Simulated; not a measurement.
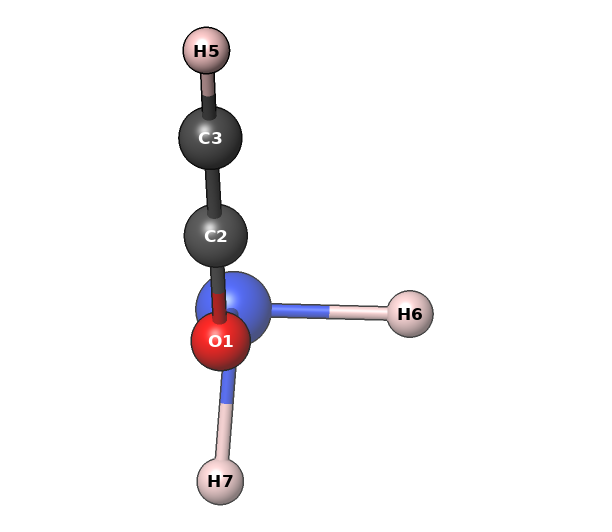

Si4 lies behind O1. The molecule seen nearly along the O1–Si4 bond, O1 in front. Depth is shown by fading: the farther an atom, the more it takes the colour of the background. State: charge −1, singlet. The computed structure is the end point of a PBE0-D4/def2-TZVPD optimisation. No frequency run is at hand to confirm it as a minimum.

**What is the torsion angle C2–O1–Si4–H6? The sign is positive where the front bond must turn clockwise to cover the back bond.**

92°, about perpendicular.

A run of the PBE0-D4/def2-TZVPD calculation behind this (7 atoms in its input) needed 1.9 min on 2 threads of Intel Xeon Platinum 8259CL. The host was shared, and the program was a development build.
